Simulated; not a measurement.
H$_{2}$O and related structures: several calculations on one system

Part 1: Relaxation

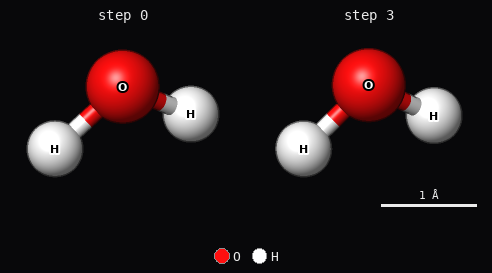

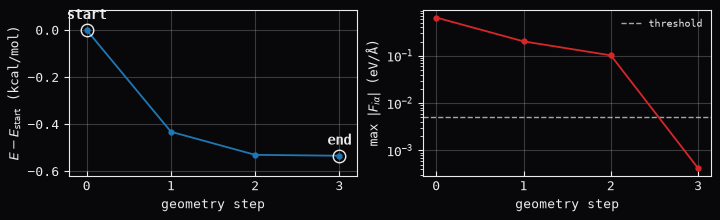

First and last geometry of a relaxation of H2O, with the history of the run. A ball-and-stick model, seen from a free direction.

It is one of the separated products of a reaction.

Method: RKS PBE0-D4/def2-TZVP. Set-up: force threshold 0.005 eV/Å; at most 200 steps.

Did the run converge, and what did it change?

Answer. It converged. The largest move after the best rigid fit is that of an H atom, 0.034 Å. By element the largest moves are H 0.034 Å, O 0.018 Å. Near-neighbour distances that change, for instance: H–O 0.967 → 0.960 Å. Bond angles that change, for instance: H–O–H 110.0° → 105.0°. The energy falls by 0.53 kcal/mol in 3 geometry steps. Largest force component: 0.65 eV/Å at the start, 0.00042 eV/Å at the end. Cost: 0.55 s on 4 threads of Arm Neoverse V2 (shared host).

```tsv
step	E − E(0), kcal/mol	largest force component, eV/Å
0	0.00	0.6461
1	-0.43	0.2025
2	-0.53	0.1024
3	-0.53	0.0004
```

Part 2: Relaxation

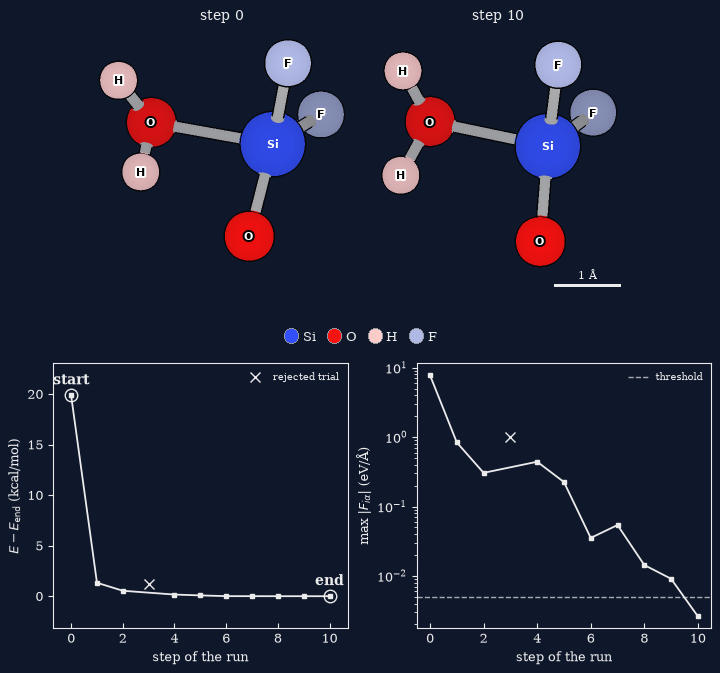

First and last geometry of a relaxation of SiH2O2F2 (started from a transition state, displaced along its imaginary mode), with the history of the run. Style: ball-and-stick. Shown face on.

Method: RKS PBE0-D4/def2-TZVP.

Input
```yaml
crystal:
  periodic: [false, false, false]
  atoms:
    - {symbol: Si, position_ang: [-0.622861, 0.030170, 0.527113]}
    - {symbol: O, position_ang: [0.954407, -0.282075, -0.542647]}
    - {symbol: O, position_ang: [-1.439250, -0.785195, -0.432751]}
    - {symbol: H, position_ang: [0.445973, -0.654267, -1.085471]}
    - {symbol: F, position_ang: [-0.585190, 1.619752, 0.586974]}
    - {symbol: F, position_ang: [-0.094825, -0.404286, 1.951743]}
    - {symbol: H, position_ang: [1.341745, 0.475900, -1.004861]}
basis:
  gaussian: {orbitals: def2-TZVP}
hamiltonian: {xc: pbe0, dispersion: d4}
relax: {f_tol: 0.005, max_steps: 200}
```

Launched with:
```bash
dft run in.yaml --threads 4 --pin off --events-out ev --progress --plain --max-ram 9574MiB
```

**Did the run converge, and what did it change?**

It converged. Over 9 accepted moves (10 points after the start) the energy falls by 19.9 kcal/mol. Largest force component: 7.8 eV/Å at the start, 0.0026 eV/Å at the end. The line search rejected the trial step at point 3 of the run, counted from 0. The largest moves after the best rigid fit, 0.25 Å, are those of O3 and H4. By element the largest moves are H 0.25 Å, O 0.24 Å, F 0.09 Å, Si 0.03 Å. Near-neighbour distances that change, for instance: O2–H4 0.832 → 0.972 Å, Si1–O2 1.931 → 1.880 Å, Si1–O3 1.501 → 1.514 Å. Among the angles between lasting bonds that change: Si1–O2–H4 86.3° → 101.2°, O2–Si1–O3 90.1° → 100.8°, O2–Si1–F5 99.4° → 95.3°. The run took 19 s on 4 threads of Arm Neoverse V2, with other jobs on the host.

Part 3: Reaction

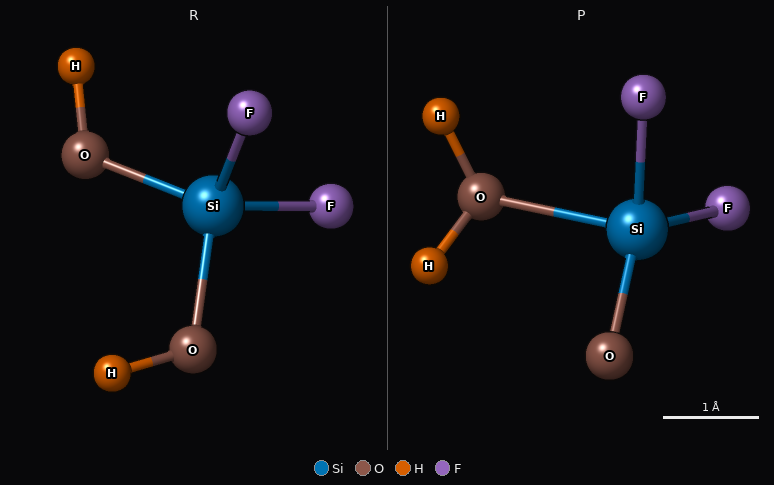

Reactant (R) and product (P) of one elementary step of SiH2O2F2. The picture is a ball-and-stick view, seen face on.

Stationary points at PBE0-D4/def2-TZVP, single-point energies with CCSD(T)/CBS (def2-TZVPP where no basis is named). The energies are electronic, without zero-point or thermal terms, and both ends are the minima reached downhill from the saddle, with any fragments still in contact. CCSD(T)/CBS stands for a frozen-core estimate: MP2 correlation extrapolated from def2-TZVPP and def2-QZVPP, CCSD(T) minus MP2 from the smaller set.

Predict the saddle point between them and the barrier.

Answer. From R over the saddle to P, a bond forms: H–O (2.81 → 1.09 → 0.97 Å). A bond breaks: H–O (0.96 → 1.54 → 2.42 Å). Bonds that stay but change much: O–Si (1.62 → 1.81 → 1.88 Å). The saddle has one imaginary mode, 810i cm⁻¹. With CCSD(T)/CBS the barrier is 57.4 kcal/mol from R and 5.1 kcal/mol from P, and P lies 52.2 kcal/mol above R.

The saddle point in the same view, with dashed sticks for the bonds that form or break:

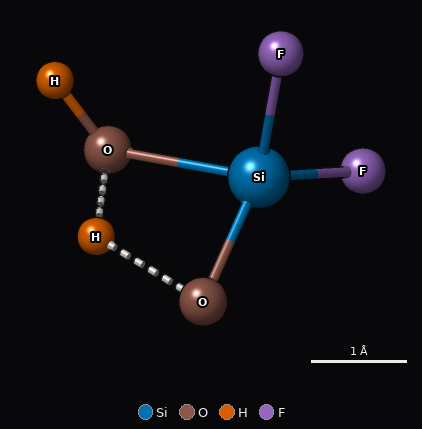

Part 4: Reaction

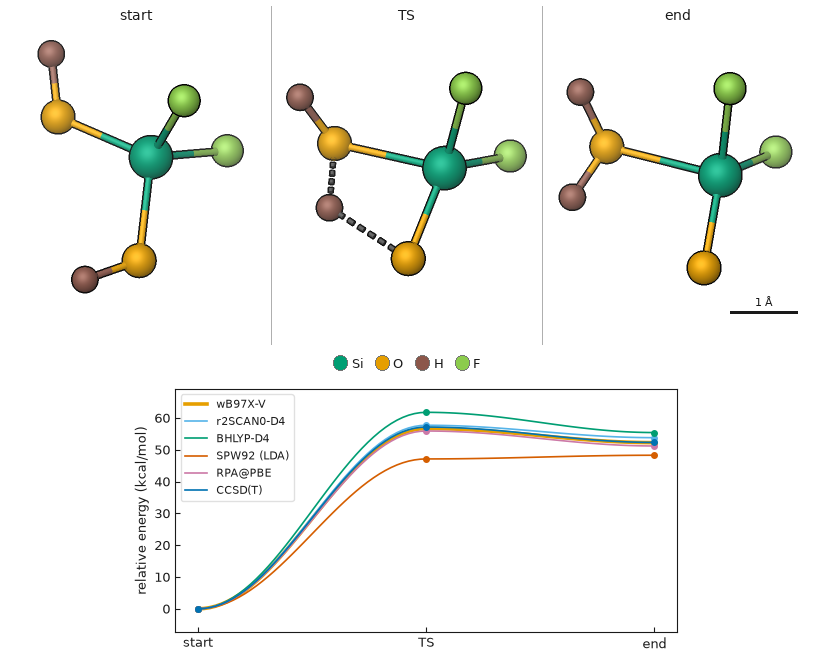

A reaction step of SiH$_{2}$O$_{2}$F$_{2}$, with its energy diagram. The picture is a ball-and-stick view, seen face on. Dashed sticks mark bonds that form or break.

Stationary points at PBE0-D4/def2-TZVP, single-point energies with wB97X-V, r2SCAN0-D4, BHLYP-D4, SPW92 (LDA), RPA@PBE, CCSD(T) (def2-TZVPP where no basis is named). The energies are electronic, without zero-point or thermal terms, and both ends are the minima reached downhill from the saddle, with any fragments still in contact.

Question: What happens, and what does it cost?

Answer: From the start over the saddle to the end, a bond forms: H–O (2.81 → 1.09 → 0.97 Å). A bond breaks: H–O (0.96 → 1.54 → 2.42 Å). Bonds that stay but change much: O–Si (1.62 → 1.81 → 1.88 Å). The saddle has one imaginary mode, 810i cm⁻¹. With wB97X-V the barrier is 56.7 kcal/mol from the start and 4.4 kcal/mol from the end, and the end lies 52.3 kcal/mol above the start.

```csv
level,barrier from the start (kcal/mol),barrier from the end (kcal/mol),the end less the start (kcal/mol)
wB97X-V,56.7,4.4,52.3
r2SCAN0-D4,57.7,3.9,53.8
BHLYP-D4,61.8,6.4,55.4
SPW92 (LDA),47.1,−1.2,48.3
RPA@PBE,55.9,4.7,51.2
CCSD(T),57.1,4.8,52.3
```
